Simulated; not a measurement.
# Structural relaxation of random alloy of the polar orthorhombic (Pca2_1) HfO2 with Si on Hf sites line, x = 0.125 (96 atoms), part 3 of 4

How does random alloy of the polar orthorhombic (Pca2_1) HfO2 with Si on Hf sites line, x = 0.125 (96 atoms) relax, and what do bonds, charges and levels look like afterwards?

Kohn-Sham DFT, PBE, PAW (set soft_2), plane waves.

The cell: 28 Hf, 64 O and 4 Si. The host structure and its lattice constant were typed by rule, without a check against the phase diagram. Spin–orbit coupling is left out.

So far. Step 3 (Cell and atoms relaxed): The relaxation changed the energy by -164 meV/atom, and atoms moved by 0.51 Å r.m.s., 1.1 Å at most.

**5. Single point at the relaxed geometry**

The electronic structure is read at the final geometry, in a run of its own.

The input, input.yaml:

```yaml
crystal:
  lattice:
    - [10.60713, 0.0606, 0.17694]
    - [0.05807, 10.06018, 0.03005]
    - [0.17056, 0.03023, 10.16325]
  atoms:
    - { symbol: Hf, position: [0.00396, 0.13536, 0.12989] }
    - { symbol: Hf, position: [0.48964, 0.34975, 0.40274] }
    - { symbol: Hf, position: [0.26715, 0.39733, 0.15132] }
    - { symbol: Hf, position: [0.23843, 0.1204, 0.3809] }
    [... 86 atom lines left out ...]
    - { symbol: O, position: [0.89427, 0.00671, 0.54973] }
    - { symbol: O, position: [0.61224, 0.48019, 0.80014] }
    - { symbol: O, position: [0.83402, 0.75696, 0.51398] }
    - { symbol: O, position: [0.66303, 0.74218, 0.79376] }
    - { symbol: O, position: [0.58404, 0.75922, 0.55361] }
    - { symbol: O, position: [0.91107, 0.78254, 0.74693] }
kpoints:
  mp_grid: { grid: [2, 2, 2] }
hamiltonian:
  xc: pbe
scf:
  occupations: { method: fermi_dirac, width: 0.025 }
output:
  forces: true
  stress: true
  populations: true
  dos:
    method: { smearing: { sigma: 0.08 } }
    de: 0.05
    projected: { site_lists: { Hf: [Hf], O: [O], Si: [Si] } }
  eigenvalues: true
  write_density: true
  write_potential: true
  volumetric_format: npy
```

Command:

```
dft run input.yaml --threads 5 --pin off --max-ram 76800MiB --backend cuda --events-out ev --progress --plain --runs-dir out
```

Numbers of over 12 decimals in the logs are rounded to 6 here.

The log of the run:

```text
[...]
GPU FFT provider: cuFFT
GPU libraries: cuBLAS 13.8.2, cuFFT 12.4.0, cuSOLVER 12.3.4
Crystal: 96 atoms, lattice volume = 1084.168 Å³
Basis set: ecut = 420 eV, 21167 PW (Γ), exchange–correlation on 144×144×144 points (8 copies of the dense FFT grid, shifted against one another)
Bands: 677, of which v1, the nominal top of the filled ones, is band 564 counted from 1 (563 counted from 0)
Symmetry: 1 space group operations
[...]
k-points: 8
[...]
GPU buffer pool allocated for 373248 grid points (all kernels)
[...]
SCF iter   1: F=—  HF=-479216.692170 eV  |F-HF|=—  |Δ(HF+E_count)|=         —  Δρ=3.37e-3  dr2=1.15e-1  ethr=1.77e-3  ⟨swp⟩=6.0  Hψ=18991  notcnv=0  defer=618
[...]
SCF iter   9: F=-479216.705798 eV  HF=-479216.705798 eV  |F-HF|=3.82e-8  |Δ(HF+E_count)|=   5.12e-9  Δρ=2.48e-6  dr2=7.17e-8  ethr=8.87e-12  ⟨swp⟩=13.0  Hψ=43319  notcnv=0
SCF 1 converged in 9 iterations: F = -479216.705798 eV  dr2 = 7.17e-8
[...]
SCF converged after 9 iterations
Free energy (F): -479216.705798 eV
[...]
Internal energy: -479216.705798 eV  (E = F + TS)
E sigma→0 (E₀):  -479216.705798 eV
Fermi energy:    15.587341 eV
[...]
--- Forces (eV/Å), atoms counted from 1 ---
  atom   1  Hf    -0.00094813     0.00383348     0.00218035
  atom   2  Hf    -0.00564946     0.00234103     0.00017268
  atom   3  Hf     0.00028248     0.00582674    -0.00582637
  atom   4  Hf    -0.00223852     0.00376061    -0.00124039
  atom   5  O      0.00272325     0.00357998    -0.00216249
  atom   6  O      0.00251507    -0.00095000     0.00167144
  atom   7  O     -0.00116900    -0.00171059    -0.00262896
  atom   8  O     -0.00095347    -0.00007373    -0.00200147
  atom   9  O      0.00038708    -0.00094397    -0.00055314
  atom  10  O     -0.00044670    -0.00091869     0.00107729
  atom  11  O     -0.00234136    -0.00364209     0.00025091
  atom  12  O      0.00277118    -0.00413440     0.00227388
  atom  13  Hf     0.00220272    -0.00296290    -0.00779345
  atom  14  Hf    -0.00415722     0.00375844    -0.00070776
[...]
atom  95  O      0.00453373    -0.00050663    -0.00099478
  atom  96  O     -0.00117112    -0.00025278    -0.00003169
  max |Σ_I F_I| component: 4.84e-5 eV/Å
--- Stress (GPa, compression-positive) ---
        0.023688       0.008055       0.031626
        0.008055       0.003673      -0.000697
        0.031626      -0.000697      -0.003317
  P = ⅓ Tr σ = 0.0080 GPa (0.080 kbar)
--- Band table (eV; the first three rows and the last of 8) ---
[...]
--- Löwdin populations: 96 sites ---
  site symbol       q [e]
     0     Hf     24.5087
     1     Hf     24.5406
     2     Hf     24.5805
[...]
95      O      6.6747
  spilling = 0.003092 (of n_electrons = 1128.000000)
```

Wall time 8.8 s (1 × NVIDIA H100 80GB HBM3 with 5 threads of AMD EPYC 7R13 (Zen 3), shared host); peak memory 2.6 GiB; 18 s of CPU time.

That memory is the host's; the program planned up to 19.8 GiB on the GPU.

Numbers from this run:

* free energy: -479216.7058 eV
* free energy per atom: -4991.8407 eV/atom
* SCF cycles: 9
* pressure: 0.008015 GPa
* r.m.s. force component: 0.00339 eV/Å
* longest force: 0.01638 eV/Å
* Fermi energy: 15.59 eV
* gap (highest filled to lowest empty level): 4.295 eV
* spilling of the projection: 0.003092

Löwdin charges by element and coordination (they lack the spilled electrons, 0.036 e an atom on average):

```csv
element,coordination,atoms,mean charge (e),spread,least,most
Hf,all,28,1.46,0.0312,1.40,1.51
Hf,7,20,1.45,0.0279,1.40,1.50
Hf,8,8,1.48,0.0302,1.42,1.51
O,all,64,-0.685,0.0375,-0.767,-0.640
O,3,36,-0.684,0.044,-0.767,-0.640
O,4,28,-0.686,0.0269,-0.750,-0.657
Si,all,4,1.64,0.0029,1.63,1.64
```

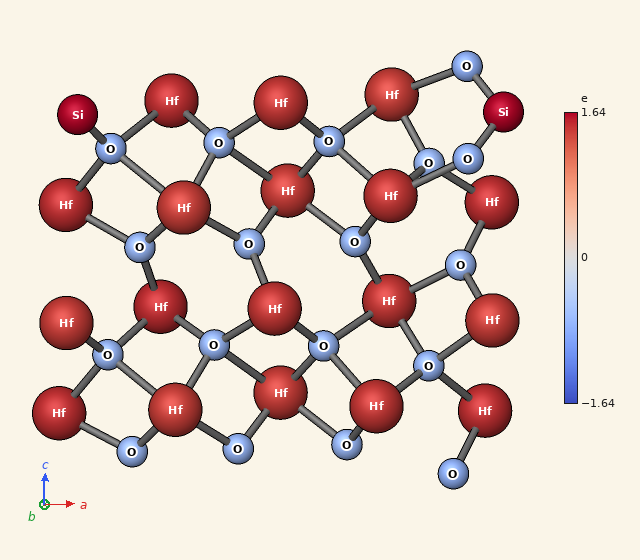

Atoms coloured by Löwdin charge. Drawn is a slice 4 Å thick, seen along the normal of the ac plane.

States in the cell by windows of 1 eV, zero at the Fermi level; the larger projections on atomic orbitals stand beside the total:

```csv
from (eV),to (eV),total,O p,Hf d
-10,-9,0.8,0.5,0.1
-9,-8,7.2,4.6,0.5
-8,-7,23.1,16.1,4.0
-7,-6,66.0,47.5,13.7
-6,-5,74.1,57.6,12.0
-5,-4,68.9,57.5,7.9
-4,-3,86.3,76.4,6.7
-3,-2,57.6,53.9,2.3
-2,2,0.0,0.0,0.0
2,3,35.0,3.7,29.2
3,4,66.4,7.2,53.6
4,5,53.5,6.7,37.5
```

Between -26 and -10 eV lie 520 more states.

The stored curve holds about 904 of the 1128 electrons; the rest, give or take the few that broadening carries across the Fermi level, lie in deeper levels below its range.

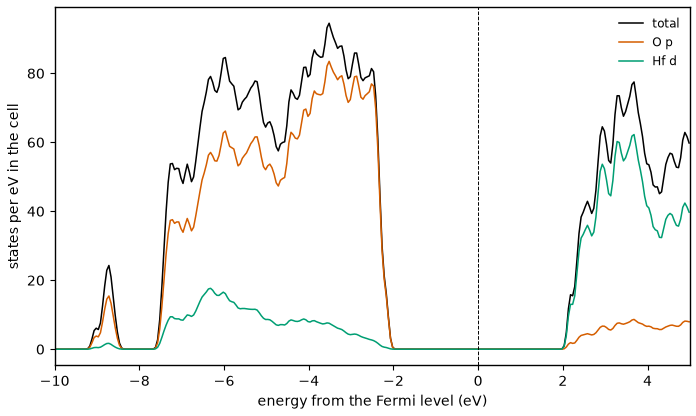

Total and projected density of states, with the broadening of the input.

The levels nearest the highest filled one (over half full), pooled over k-points and spins:

```csv
level less the highest filled one (eV),occupation
-0.0465,2
-0.0209,2
-0.0143,2
-0.0076,2
-0.0024,2
0,2
4.30,0
4.30,0
4.30,0
4.32,0
4.32,0
4.33,0
```

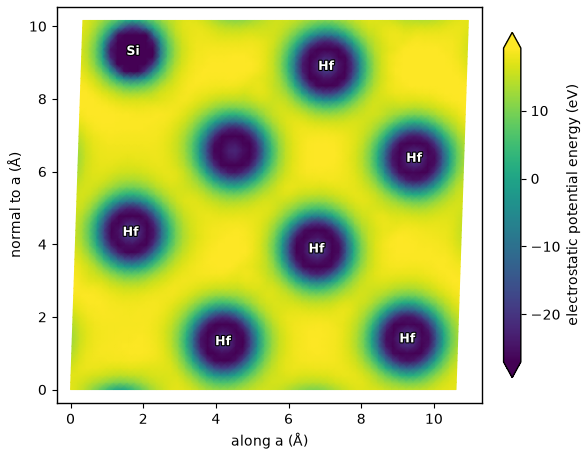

Electrostatic potential energy in the ac plane at fractional y = 0.120, with atoms of Hf and Si within 0.2 Å of it. With pseudopotentials it is smooth inside the atoms' cores, unlike the true potential. The map starts off the cell's origin, so that atoms lie inside it.

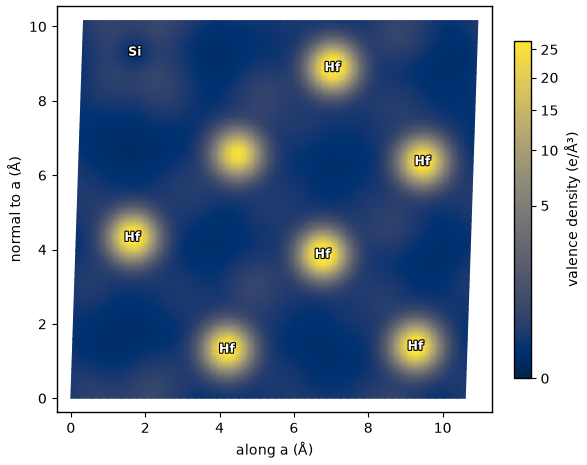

Valence density in the ac plane at fractional y = 0.120, with atoms of Hf and Si within 0.2 Å of it. It is the smooth field of the valence electrons, not physical close to the nuclei. The map starts off the cell's origin, so that atoms lie inside it. The colour scale is stretched toward low values.

Mean Löwdin charges: Hf +1.46, O -0.68, Si +1.64 e (they miss 0.31 % of the electrons, so they add up to more than the cell's charge). The largest share in the top eV of filled states is O p (94 % of the projected weight), and in the lowest eV of empty states Hf d (85 % of the projected weight).

The surroundings of Si64, one of the 4 Si atoms, nearest first, numbered as they follow in the input and with coordinates relative to it.

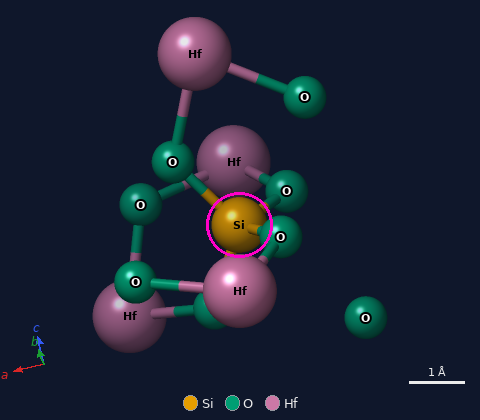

The atoms of the table, within 3.5 Å (arrows a, b, c point along x, y, z); some may hide others; the central atom is ringed.

```csv
atom,x,y,z,distance (Å),bonds,Löwdin charge (e)
Si64,0.00,0.00,0.00,0.00,4,1.63
O70,-0.77,1.13,-0.96,1.67,3,-0.75
O90,0.83,-1.01,-1.04,1.67,3,-0.77
O53,-0.91,-1.07,0.92,1.68,4,-0.75
O57,0.87,0.90,1.13,1.69,3,-0.73
O59,-1.77,1.48,1.48,2.74,3,-0.66
O79,1.78,-1.48,1.56,2.79,3,-0.65
O68,-1.79,-1.48,-1.73,2.90,3,-0.65
O72,1.96,1.74,-1.42,2.98,3,-0.72
Hf51,-0.02,2.27,2.50,3.37,7,1.45
Hf86,2.47,-2.32,-0.17,3.40,7,1.41
Hf63,0.08,2.47,-2.43,3.47,7,1.46
Hf75,0.03,-2.51,2.42,3.48,8,1.48
```

The column of bonds counts only the pairs O-Hf within 2.82 Å, O-Si within 2.08 Å; other neighbours, such as metal atoms beside each other in a compound, aren't counted, and periodic images can show an atom twice.

**6. K-mesh 2×3×3**

Large cells are often run on few k-points; this run checks whether the reference had enough.

input.yaml: that of step 5 with these lines changed.

```diff
@@ -8,3 +8,3 @@
 kpoints:
-  mp_grid: { grid: [2, 2, 2] }
+  mp_grid: { grid: [2, 3, 3] }
 hamiltonian:
@@ -22,4 +22 @@
   eigenvalues: true
-  write_density: true
-  write_potential: true
-  volumetric_format: npy
```

The log of the run:

```text
[...]
GPU FFT provider: cuFFT
GPU libraries: cuBLAS 13.8.2, cuFFT 12.4.0, cuSOLVER 12.3.4
Crystal: 96 atoms, lattice volume = 1084.168 Å³
Basis set: ecut = 420 eV, 21167 PW (Γ), exchange–correlation on 144×144×144 points (8 copies of the dense FFT grid, shifted against one another)
Bands: 677, of which v1, the nominal top of the filled ones, is band 564 counted from 1 (563 counted from 0)
Symmetry: 1 space group operations
[...]
k-points: 10 of 18 (time reversal used)
[...]
GPU buffer pool allocated for 373248 grid points (all kernels)
[...]
SCF iter   1: F=—  HF=-479216.693459 eV  |F-HF|=—  |Δ(HF+E_count)|=         —  Δρ=3.37e-3  dr2=1.15e-1  ethr=1.77e-3  ⟨swp⟩=6.0  Hψ=23742  notcnv=0  defer=766
[...]
SCF iter   8: F=—  HF=-479216.707711 eV  |F-HF|=—  |Δ(HF+E_count)|=   2.27e-6  Δρ=1.14e-5  dr2=1.19e-6  ethr=2.57e-10  ⟨swp⟩=2.0  Hψ=11347  notcnv=0  defer=1063
SCF iter   9: F=-479216.707711 eV  HF=-479216.707710 eV  |F-HF|=3.82e-8  |Δ(HF+E_count)|=   2.50e-8  Δρ=2.48e-6  dr2=7.21e-8  ethr=8.87e-12  ⟨swp⟩=9.1  Hψ=32223  notcnv=0
SCF 1 converged in 9 iterations: F = -479216.707711 eV  dr2 = 7.21e-8
[...]
SCF converged after 9 iterations
Free energy (F): -479216.707711 eV
[...]
Internal energy: -479216.707711 eV  (E = F + TS)
E sigma→0 (E₀):  -479216.707711 eV
Fermi energy:    15.586464 eV
[...]
Σ components = -479216.707711   (vs F -479216.707711, Δ=0.00e0)
--- Forces (eV/Å), atoms counted from 1 ---
  atom   1  Hf    -0.00091938     0.00376834     0.00211040
  atom   2  Hf    -0.00566012     0.00236015     0.00033227
  atom   3  Hf     0.00028682     0.00583918    -0.00590567
  atom   4  Hf    -0.00220990     0.00376099    -0.00126142
[...]
atom  96  O     -0.00128697    -0.00044446    -0.00016424
  max |Σ_I F_I| component: 4.73e-5 eV/Å
--- Stress (GPa, compression-positive) ---
        0.023445       0.008262       0.031701
        0.008261       0.002736      -0.000946
        0.031701      -0.000946      -0.003485
  P = ⅓ Tr σ = 0.0076 GPa (0.076 kbar)
--- Band table (eV; the first three rows and the last of 10) ---
[...]
--- Löwdin populations: 96 sites ---
  site symbol       q [e]
     0     Hf     24.5087
     1     Hf     24.5406
     2     Hf     24.5806
[...]
95      O      6.6747
  spilling = 0.003092 (of n_electrons = 1128.000000)
```

Wall time 11 s (1 × NVIDIA H100 80GB HBM3 with 5 threads); peak memory 2.6 GiB; 30 s of CPU time.

That memory is the host's; the program planned up to 30.4 GiB on the GPU.

Geometry and reference: those of the single point at the relaxed geometry.

Forces differ from those of the single point at the relaxed geometry by 0.067 meV/Å r.m.s.

**7. Coarser k-mesh (Γ alone)**

 Besides, the k-mesh goes from 2×2×2 to 1×1×1.

input.yaml: that of step 6 with these lines changed.

```diff
@@ -8,3 +8,3 @@
 kpoints:
-  mp_grid: { grid: [2, 3, 3] }
+  mp_grid: { grid: [1, 1, 1] }
 hamiltonian:
```

The log of the run:

```text
[...]
GPU FFT provider: cuFFT
GPU libraries: cuBLAS 13.8.2, cuFFT 12.4.0, cuSOLVER 12.3.4
Crystal: 96 atoms, lattice volume = 1084.168 Å³
Basis set: ecut = 420 eV, 21167 PW (Γ), exchange–correlation on 144×144×144 points (8 copies of the dense FFT grid, shifted against one another)
Bands: 677, of which v1, the nominal top of the filled ones, is band 564 counted from 1 (563 counted from 0)
Symmetry: 1 space group operations
[...]
k-points: 1
[...]
GPU buffer pool allocated for 373248 grid points (all kernels)
[...]
SCF iter   1: F=—  HF=-479216.369658 eV  |F-HF|=—  |Δ(HF+E_count)|=         —  Δρ=3.40e-3  dr2=1.18e-1  ethr=1.77e-3  ⟨swp⟩=6.0  Hψ=2368  notcnv=0  defer=78
[...]
SCF iter   8: F=—  HF=-479216.383935 eV  |F-HF|=—  |Δ(HF+E_count)|=   2.47e-6  Δρ=1.22e-5  dr2=1.31e-6  ethr=2.90e-10  ⟨swp⟩=2.0  Hψ=1135  notcnv=0  defer=106
SCF iter   9: F=-479216.383935 eV  HF=-479216.383935 eV  |F-HF|=5.09e-8  |Δ(HF+E_count)|=   1.02e-8  Δρ=2.43e-6  dr2=7.14e-8  ethr=8.87e-12  ⟨swp⟩=9.0  Hψ=3321  notcnv=0
SCF 1 converged in 9 iterations: F = -479216.383935 eV  dr2 = 7.14e-8
[...]
SCF converged after 9 iterations
Free energy (F): -479216.383935 eV
[...]
Internal energy: -479216.383935 eV  (E = F + TS)
E sigma→0 (E₀):  -479216.383935 eV
Fermi energy:    15.603258 eV
[...]
Σ components = -479216.383935   (vs F -479216.383935, Δ=0.00e0)
--- Forces (eV/Å), atoms counted from 1 ---
  atom   1  Hf    -0.02115486     0.01848750     0.00407015
  atom   2  Hf    -0.00337999    -0.01163716    -0.01429684
  atom   3  Hf    -0.00185440    -0.01170424    -0.01337756
  atom   4  Hf    -0.01199696    -0.00336361     0.01477962
[...]
atom  96  O      0.01131067     0.01374467     0.01365981
  max |Σ_I F_I| component: 5.29e-5 eV/Å
--- Stress (GPa, compression-positive) ---
        0.231937       0.018040       0.037346
        0.018040      -0.052231       0.004999
        0.037346       0.004998      -0.030768
  P = ⅓ Tr σ = 0.0496 GPa (0.496 kbar)
--- Band table (eV) ---
[...]
--- Löwdin populations: 96 sites ---
  site symbol       q [e]
     0     Hf     24.5021
     1     Hf     24.5350
     2     Hf     24.5790
[...]
95      O      6.6767
  spilling = 0.003098 (of n_electrons = 1128.000000)
```

Elapsed: 3.9 s, on 1 × NVIDIA H100 80GB HBM3 with 5 threads; peak memory 1.2 GiB; 4.1 s of CPU time.

That memory is the host's; the program planned up to 4.5 GiB on the GPU.

Geometry and reference: those of the single point at the relaxed geometry.

Forces differ from those of the single point at the relaxed geometry by 11 meV/Å r.m.s.; the energy by +3.4 meV/atom, the pressure by +0.042 GPa and the gap by +0.043 eV.

(Continued in part 4 of 4.)

[Logs are printed without paths, hosts, clocks, repeated set-up lines and the standing remarks that a program may print on its own settings, such as how far it seeks lower states.]

[Hosts, paths, dates, database ids (printed as entryN), source tags and the programs' standing remarks are cut or masked in the printed files.]
